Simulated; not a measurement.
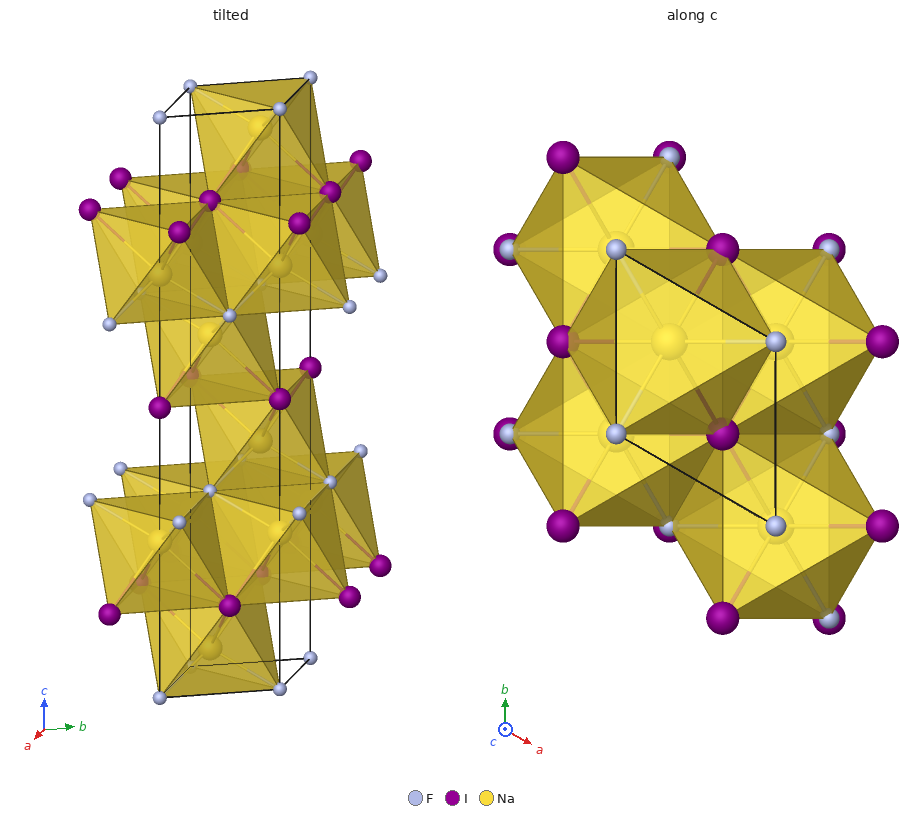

A polyhedral picture of a crystal structure, seen slightly off an axis and along the c axis. Atoms at the boundary of the conventional unit cell (the box) are drawn once for each face, edge or corner they touch. Some neighbours outside the box are added.

Na2IF, space group R-3m (No. 166), a = 4.184 Å, b = 4.184 Å, c = 20.137 Å, α = 90.00°, β = 90.00°, γ = 120.00°. The model was built from a structure type filled with these elements by a generator (whether the compound takes this form wasn't checked). The cell was then strained or its atoms displaced on purpose. It was run through an electronic-structure code as a DFT input.

This one geometry was computed with an electronic-structure code (DFT, plane waves, PAW) at three levels of theory: PBE, r2SCAN and HSE06. It was relaxed with r2SCAN and then strained.

**How does the band gap change with the level of theory?**

PBE: a gap of 2.12 eV, direct; r2SCAN: a gap of 2.70 eV, direct; HSE06: a gap of 3.15 eV, direct.

**Collect the results in a table.**

| level | cutoff (eV) | k-mesh of the run's cell | gap (eV) | pressure (GPa) |
| --- | --- | --- | --- | --- |
| PBE | 420 | 8×8×8 | 2.12 | -1.7 |
| r2SCAN | 500 | 8×8×8 | 2.70 | -2.5 |
| HSE06 | 420 | 6×6×6 | 3.15 | -2.1 |

Gaps are taken on the k-mesh, the band path or extra points of each run.

Wall times with 4 atoms in the input: PBE single point, 3.8 s; r2SCAN single point, 8.2 s; HSE06 single point, 2.7 min. They ran on 4 threads of Arm Neoverse V1. Launch command: `dft run input.yaml --threads 4 --pin off --max-ram 3686MiB --backend cpu --events-out ev --progress --plain --runs-dir out`. This isn't a like-for-like benchmark. The hosts were shared, and the program was a development build.
